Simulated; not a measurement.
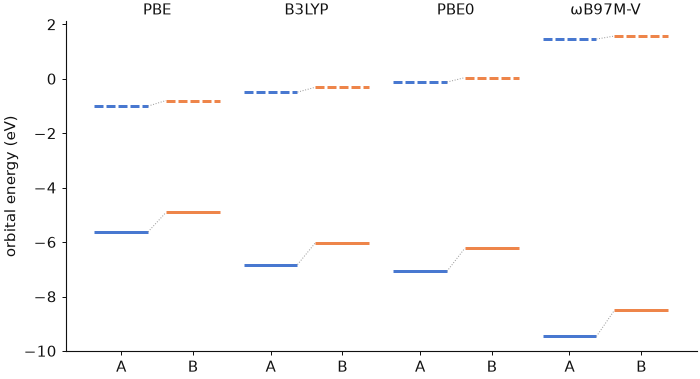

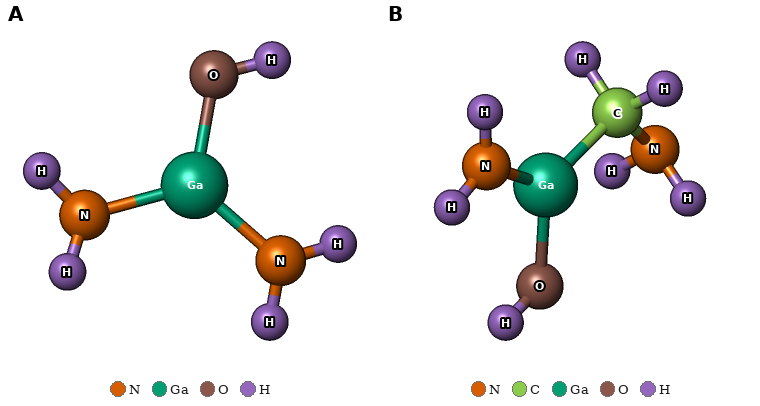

One change: A, GaN₂H₅O (SMILES [NH2][Ga]([NH2])[OH]), becomes B, CH₇GaN₂O (SMILES N[CH2][Ga]([NH2])[OH]). NH₂ on Ga is replaced by CH₄N (bound through C). HOMO (solid) and LUMO (dashed) computed in def2-TZVPP at PBE0-D4/def2-TZVP geometries, both minima by their frequencies, gas phase. Empty levels above zero depend strongly on the basis.

Question: What does the change do to HOMO and LUMO?

Answer: PBE: the HOMO rises by 0.71 eV, the LUMO rises by 0.20 eV, and the separation goes from 4.62 to 4.11 eV. B3LYP: the HOMO rises by 0.80 eV, the LUMO rises by 0.18 eV, and the separation goes from 6.34 to 5.72 eV. PBE0: the HOMO rises by 0.85 eV, the LUMO rises by 0.16 eV, and the separation goes from 6.96 to 6.27 eV. ωB97M-V: the HOMO rises by 0.96 eV, the LUMO rises by 0.11 eV, and the separation goes from 10.93 to 10.08 eV.

Question: Do the functionals agree on the effect?

Answer: They agree on the direction for both levels; the HOMO shift lies between 0.71 and 0.96 eV and the LUMO shift between 0.11 and 0.20 eV, while the separations themselves differ by up to 6.3 eV between functionals.

Known limits of this run: one conformer of each flexible molecule.
